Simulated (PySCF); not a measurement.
## Single-point calculation of KHO (charge −1)

The run: single-point calculation of KHO, charge −1, multiplicity 2. Method and program: B3LYP/def2-TZVPPD, UKS (PySCF 2.14.0).

The geometry is that of the parent species in another charge or spin state. The geometry comes from this level: PBE0-D4/def2-TZVP.

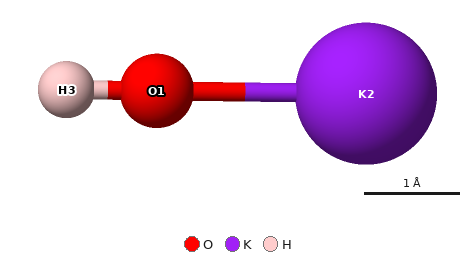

**Figure 1.** The structure (ball-and-stick view, seen at a tilt; atoms are numbered from 1 in the order of the input). Sticks mark near contacts. Bond lengths as drawn: H–O 0.95 Å and K–O 2.21 Å.

**Input (run.py)**
```python
from pyscf import gto, dft

mol = gto.M(
    atom=[
    ('O', (-0.368800, 0.046800, -0.196900)),
    ('K', (1.559600, -0.315600, 0.819400)),
    ('H', (-1.201800, 0.204000, -0.635700)),
],
    spin=1,
    verbose=3,
    max_memory=1860,
    charge=-1,
    basis='def2-tzvppd',
)

mf = dft.UKS(mol, xc='b3lyp')
mf.grids.level = 5
mf.conv_tol = 1e-10
mf.kernel()
if not mf.converged:
    mf = mf.newton().run(mf.mo_coeff, mf.mo_occ)

e_final = mf.e_tot
print('E(%s) = %.9f' % ('B3LYP', e_final))
```

Machine: 1 thread of Arm Neoverse V1, 24 GiB of memory available, shared host.

Launched with:
```bash
OMP_NUM_THREADS=1 python run.py
```

**Log**
```
WARN: HOMO -0.081545096754553 >= LUMO -0.081545096754553

WARN: HOMO 0.108045385625515 >= LUMO 0.108573730146456

converged SCF energy = -675.831994077898  <S^2> = 0.75002225  2S+1 = 2.0000222
E(B3LYP) = -675.831994078
```

**Results in brief**

- outcome: converged
- total energy: −675.831994 hartree
- basis functions: 93
- ⟨S²⟩: 0.750
- wall time: 20 s
- peak memory: 0.45 GiB

**Remarks**

Further notes kept with the run: dipole of an ion depends on the origin.
